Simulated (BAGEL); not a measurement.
# SiH2Se2 (SMILES [SiH2]1[Se][Se]1) at HF/3-21G (density fitting with qzvpp-jkfit)

Aim: the vertical singlet–triplet gap of SiH2Se2 at HF/3-21G (density fitting with qzvpp-jkfit), from 2 runs. 

The results are computed with BAGEL 1.2.2.

### 1 Starting point

SiH2Se2: 5 atoms, total charge 0, spin state singlet. As SMILES, `[SiH2]1[Se][Se]1`. The shape is that of a PBE0-D4/def2-TZVP optimisation.

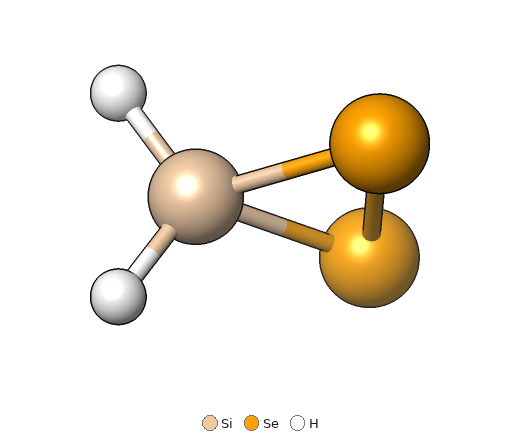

The structure, seen from a chosen angle (silicon light orange, selenium orange, hydrogen white).

### 2 The energy at HF/3-21G (density fitting with qzvpp-jkfit)

The input, input.json:

```json
{ "bagel" : [

{
  "title" : "molecule",
  "basis" : "3-21g",
  "df_basis" : "qzvpp-jkfit",
  "angstrom" : "true",
  "geometry" : [
    { "atom" : "Si", "xyz" : [   -0.285700,    0.210100,   -0.219600 ] },
    { "atom" : "Se", "xyz" : [    0.766600,   -0.161600,    1.722700 ] },
    { "atom" : "Se", "xyz" : [    1.269100,   -1.400500,   -0.298800 ] },
    { "atom" : "H", "xyz" : [   -1.702600,   -0.198700,   -0.321300 ] },
    { "atom" : "H", "xyz" : [    0.002500,    1.477000,   -0.924400 ] }
  ]
},
{
  "title" : "hf"
},
{
  "title" : "print",
  "file" : "orbitals.molden",
  "orbitals" : "true"
}

]}
```

On the command line:

```
BAGEL_NUM_THREADS=1 BAGEL input.json > input.out
```

Standard output:

```text
* using 1 threads per process

  ===============================================================
  ===============================================================

  *** Geometry ***

  { "atom" : "Si", "xyz" : [     -0.539895,      0.397031,     -0.414984 ] },
  { "atom" : "Se", "xyz" : [      1.448664,     -0.305380,      3.255431 ] },
  { "atom" : "Se", "xyz" : [      2.398251,     -2.646561,     -0.564650 ] },
  { "atom" : "H", "xyz" : [     -3.217448,     -0.375489,     -0.607169 ] },
  { "atom" : "H", "xyz" : [      0.004724,      2.791125,     -1.746863 ] },

  Number of auxiliary basis functions:      696

  Since a DF basis is specified, we compute 2- and 3-index integrals:
    o Being stored without compression. Storage requirement is 0.021 GB

  Number of basis functions:       61
  Number of electrons      :       84

    * METHOD: MOLECULE                             0.43

  *** RHF ***

  === Nuclear Repulsion ===
   509.9885070595

      * DIIS with orbital gradients will be used.

  === RHF iteration (3-21g) ===
      0      -5065.46261419          0.00585488           0.14
      1      -5065.49491841          0.00196229           0.13
      2      -5065.49770789          0.00042515           0.13
      3      -5065.49794185          0.00010867           0.13
      4      -5065.49796424          0.00004723           0.13
      5      -5065.49797009          0.00001200           0.13
      6      -5065.49797041          0.00000213           0.13
      7      -5065.49797042          0.00000039           0.13
      8      -5065.49797042          0.00000012           0.13
      9      -5065.49797042          0.00000003           0.13
     10      -5065.49797042          0.00000001           0.13
    * SCF iteration converged.

    * Permanent dipole moment:
           (    0.762645,    -0.579926,     0.545050) a.u.

    * METHOD: HF                                   1.68

    * METHOD: PRINT                                0.01

  ===============================================================
```

Wall time 2.3 s (1 thread of Arm Neoverse V1, shared host); peak memory 0.14 GiB.

### 3 The triplet, same level

The input, calc.json:

```json
{ "bagel": [

{
  "title": "molecule",
  "basis": "3-21g",
  "df_basis": "qzvpp-jkfit",
  "angstrom": "true",
  "geometry": [
    { "atom": "Si", "xyz": [      -0.285700,       0.210100,      -0.219600 ] },
    { "atom": "Se", "xyz": [       0.766600,      -0.161600,       1.722700 ] },
    { "atom": "Se", "xyz": [       1.269100,      -1.400500,      -0.298800 ] },
    { "atom": "H", "xyz": [      -1.702600,      -0.198700,      -0.321300 ] },
    { "atom": "H", "xyz": [       0.002500,       1.477000,      -0.924400 ] }
  ]
},

{
  "title": "uhf",
  "nopen": 2
},

{
  "title": "print",
  "file": "orbitals.molden",
  "orbitals": "true"
}

]}
```

On the command line:

```
BAGEL_NUM_THREADS=1 BAGEL calc.json > calc.out
```

Standard output:

```text
* using 1 threads per process

  ===============================================================
  ===============================================================

  *** Geometry ***

  { "atom" : "Si", "xyz" : [     -0.539895,      0.397031,     -0.414984 ] },
  { "atom" : "Se", "xyz" : [      1.448664,     -0.305380,      3.255431 ] },
  { "atom" : "Se", "xyz" : [      2.398251,     -2.646561,     -0.564650 ] },
  { "atom" : "H", "xyz" : [     -3.217448,     -0.375489,     -0.607169 ] },
  { "atom" : "H", "xyz" : [      0.004724,      2.791125,     -1.746863 ] },

  Number of auxiliary basis functions:      696

  Since a DF basis is specified, we compute 2- and 3-index integrals:
    o Being stored without compression. Storage requirement is 0.021 GB

  Number of basis functions:       61
  Number of electrons      :       84

    * METHOD: MOLECULE                             0.43

  *** Open-shell HF ***

  === Nuclear Repulsion ===
   509.9885070595

      * DIIS with orbital gradients will be used.

  === UHF iteration (3-21g) ===
      0      -5065.38751574          0.01121684           0.26
      1      -5065.42498574          0.00402602           0.25
      2      -5065.42883281          0.00132768           0.25
      3      -5065.42950241          0.00028158           0.25
      4      -5065.42973711          0.00009701           0.25
      5      -5065.42982484          0.00003951           0.25
      6      -5065.42985800          0.00000982           0.25
      7      -5065.42986511          0.00000440           0.25
      8      -5065.42986867          0.00000162           0.27
      9      -5065.42986975          0.00000079           0.27
     10      -5065.42986997          0.00000036           0.26
     11      -5065.42986998          0.00000018           0.26
     12      -5065.42986999          0.00000011           0.26
     13      -5065.42986999          0.00000009           0.26
     14      -5065.42986999          0.00000007           0.26
     15      -5065.42986999          0.00000007           0.27
     16      -5065.42986999          0.00000007           0.27
     17      -5065.42986999          0.00000005           0.26
     18      -5065.42986999          0.00000003           0.26
     19      -5065.42986999          0.00000002           0.26
     20      -5065.42986999          0.00000001           0.27
     21      -5065.42986999          0.00000001           0.27
    * SCF iteration converged.

    * S^2 (UHF) is 2.0327

    * Permanent dipole moment:
           (    0.647576,    -0.492564,     0.462461) a.u.

    * METHOD: UHF                                  5.95

    * METHOD: PRINT                                0.01

  ===============================================================
```

Run time: 6.6 s. Hardware: 1 thread of Arm Neoverse V1, shared host; peak memory 0.14 GiB.

### 4 What came out

Level: HF/3-21G (density fitting with qzvpp-jkfit).

| quantity | value |
| --- | --- |
| singlet: total energy | -5065.49797 Eh |
| singlet: dipole moment | 2.80 D |
| singlet: HOMO energy | -8.82 eV |
| singlet: LUMO energy | 1.02 eV |
| singlet: HOMO–LUMO gap | 9.83 eV |
| triplet: total energy | -5065.42987 Eh |
| triplet: dipole moment | 2.38 D |
| triplet: ⟨S²⟩ | 2.033 |
| vertical energy of the triplet above the singlet | 1.853 eV |

**Reading.** At this shape the triplet lies 1.85 eV (43 kcal/mol) above the singlet.
